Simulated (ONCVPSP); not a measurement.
## Pseudopotential generation, with input and output: Bi

- system: bismuth (Bi, Z = 83), core [Kr] 4d10 4f14 5s2, reference valence 5p6 5d10 6s2 6p3, valence charge 21.
- method: ONCV potential, LDA (Perdew-Wang 92), scalar-relativistic, made with ONCVPSP 4.0.1

**Input file**
```
# ATOM AND REFERENCE CONFIGURATION
# atsym  z   nc   nv     iexc    psfile
  Bi 83.00   11    4  -001012      upf
#
#   n    l    f
    1    0    2.00
    2    0    2.00
    2    1    6.00
    3    0    2.00
    3    1    6.00
    3    2   10.00
    4    0    2.00
    4    1    6.00
    4    2   10.00
    4    3   14.00
    5    0    2.00
    5    1    6.00
    5    2   10.00
    6    0    2.00
    6    1    3.00
#
# PSEUDOPOTENTIAL AND OPTIMIZATION
# lmax
    3
#
#   l,   rc,      ep,       ncon, nbas, qcut
    0    1.90    0.00    5    9    3.40
    1    1.80    0.00    5    9    8.00
    2    1.75    0.00    3    8    9.40
    3    1.55    0.36    4    9    8.10
#
# LOCAL POTENTIAL
# lloc, lpopt,  rc(5),   dvloc0
    4    5    1.45    0.00
#
# VANDERBILT-KLEINMAN-BYLANDER PROJECTORs
# l, nproj, debl
    0    2    3.50
    1    2    0.70
    2    3    2.60
    3    1    0.70
#
# MODEL CORE CHARGE
# icmod, fcfact, rcfact
    3    5.25    1.35
#
# LOG DERIVATIVE ANALYSIS
# epsh1, epsh2, depsh
   -5.00    5.00    0.04
#
# OUTPUT GRID
# rlmax, drl
    6.00    0.01
#
# TEST CONFIGURATIONS
# ncnf
    4
# nvcnf
#   n    l    f
    4
    5    1    6.00
    5    2   10.00
    6    0    2.00
    6    1    2.00
#
    4
    5    1    6.00
    5    2   10.00
    6    0    2.00
    6    1    1.00
#
    4
    5    1    6.00
    5    2   10.00
    6    0    2.00
    6    1    0.00
#
    4
    5    1    6.00
    5    2   10.00
    6    0    1.00
    6    1    0.00
#
```

Hardware: 1 CPU thread, shared host.

Launched with:
```bash
oncvpsp.x < Bi.dat > Bi.out
```

**Output (extracts)**
```
ONCVPSP  (Optimized Norm-Conservinng Vanderbilt PSeudopotential)
scalar-relativistic version 4.0.1

#   n    l    f        energy (Ha)
    1    0    2.00    -3.3301525E+03
    2    0    2.00    -5.9838156E+02
    2    1    6.00    -5.1195593E+02
    3    0    2.00    -1.4442886E+02
    3    1    6.00    -1.1974708E+02
    3    2   10.00    -9.4948255E+01
    4    0    2.00    -3.3121553E+01
    4    1    6.00    -2.5034508E+01
    4    2   10.00    -1.5798368E+01
    4    3   14.00    -5.6206749E+00
    5    0    2.00    -5.8074299E+00
    5    1    6.00    -3.5264709E+00
    5    2   10.00    -9.9915966E-01
    6    0    2.00    -5.4235648E-01
    6    1    3.00    -1.7524314E-01

Reference configufation results
  iterations    22
  all-electron total energy (Ha)   -2.15193107D+04

Begin loop to  construct optimized pseudo wave functions
and semi-local pseudopoentials for all angular momenta

   Wellstate for l =  0  n =  8
     eigenvalue =   2.9576
     asymptotic potential =   3.4576
     half-point radius =  3.3583

Calculating optimized projector #   1

 for l=   0

    Fraction of norm inside rc  0.393670
    Optimizing pswf for qcut=   3.41 a_B^-1,  ecut=   5.81 Ha
    Residual kinetic energy error=  3.91D-03 Ha
 ERROR pspot:  first pseudo wave function has node,          program will stop
 ERROR pspot: try changing psp parameters for this l
```

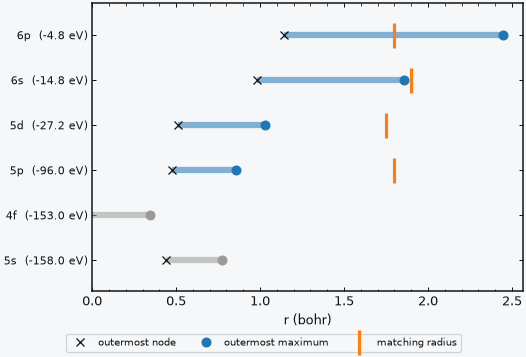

Fig. 1: Outer shells of the all-electron reference atom: each bar runs from the outermost node (or the nucleus) to the outermost maximum of u(r); the tick is the radius chosen for the pseudo-wave. Shells without a tick have no pseudo-wave of their own. Levels, nodes and maxima are from ld1.x, scalar-relativistic.

- Radii against the shells: 5p: 1.80 bohr, outside the maximum; 5d: 1.75 bohr, outside the maximum; 6s: 1.90 bohr, outside the maximum; 6p: 1.80 bohr, between node and maximum.

**What the run reported**

| quantity | value |
| --- | --- |
| outcome | ended with an error |

**Diagnosis**

The generator stopped with the message “ERROR pspot: first pseudo wave function has node, program will stop”. In words: the optimised pseudo-wave of the first projector has a node, so the radial equation cannot be inverted for a potential. It was at work on the s channel when it stopped.

The ONCVPSP run behind this lasted 0.24 s of wall time on one thread (processor not recorded).
